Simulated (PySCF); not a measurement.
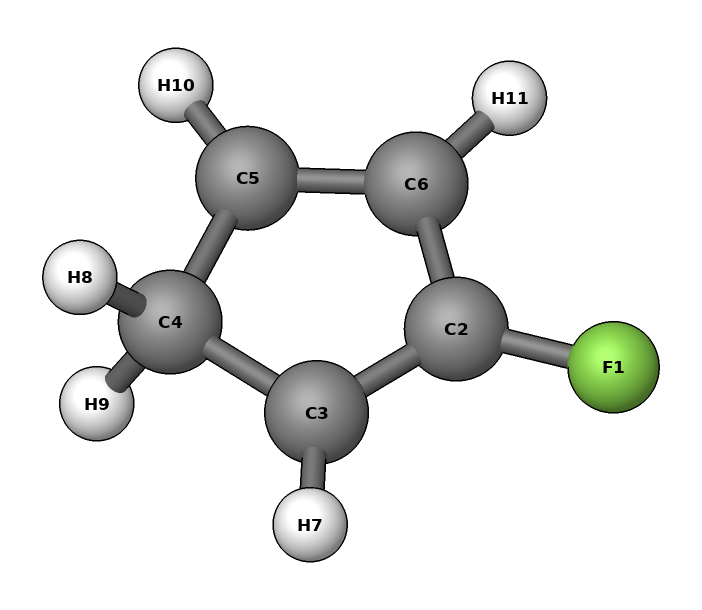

The geometry was computed by an optimisation with PBE0-D3(BJ)/def2-SVP. No frequency run is at hand to confirm it as a minimum. Level of theory: GIAO WP04/pcSseg-2 NMR shielding, non-relativistic, gas phase (PySCF 2.14.0). Principal shieldings σ11 ≤ σ22 ≤ σ33, span Ω = σ33 − σ11, skew κ = 3(σiso − σ22)/Ω.

Give the shielding tensors of the F atoms.

```
atom    σ11    σ22    σ33   σiso      Ω      κ
  F1  200.1  303.8  405.5  303.1  205.4  −0.01
```

Shieldings and span in ppm.

Timing: the WP04/pcSseg-2 NMR shielding run behind this (11 atoms in its input) took 65 s on one thread of Arm Neoverse N1, with a peak memory of 1.1 GiB. The host was shared with other jobs.
